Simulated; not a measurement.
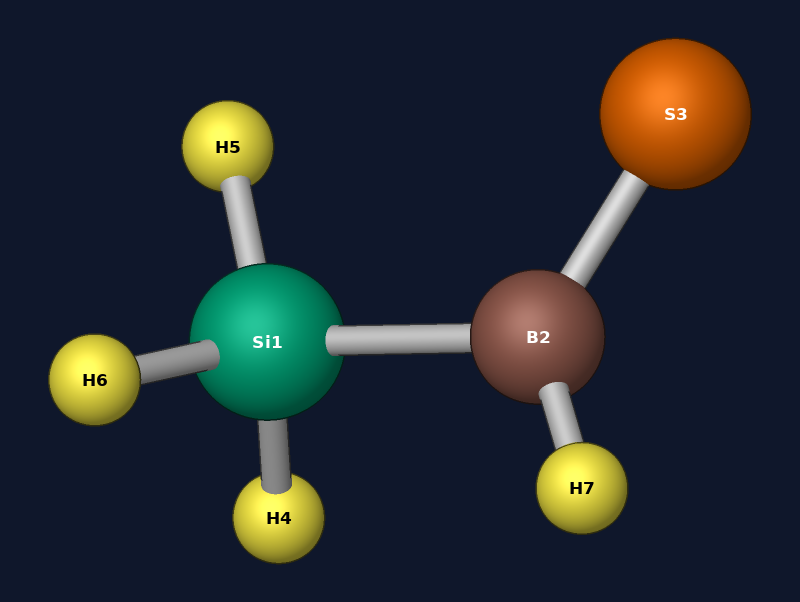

The questions are on Mulliken charges. The species is neutral and a spin doublet. The computed structure is the end point of a PBE0-D4/def2-TZVP optimisation. No frequency run is at hand to confirm it as a minimum. Method: UKS PBE0-D4/def2-TZVP.

List the Mulliken charges.

| atom | value (e) |
| --- | --- |
| Si1 | 0.06 |
| B2 | −0.06 |
| S3 | −0.03 |
| H4 | −0.01 |
| H5 | −0.01 |
| H6 | −0.01 |
| H7 | 0.06 |

Mulliken values depend strongly on the basis set and can even reverse the polarity of a bond.

Timing: the PBE0-D4/def2-TZVP relaxation behind this (7 atoms in its input) took 67 s (wall time) on 2 threads of Arm Neoverse V1. The host was shared with other jobs. The program was a development build.
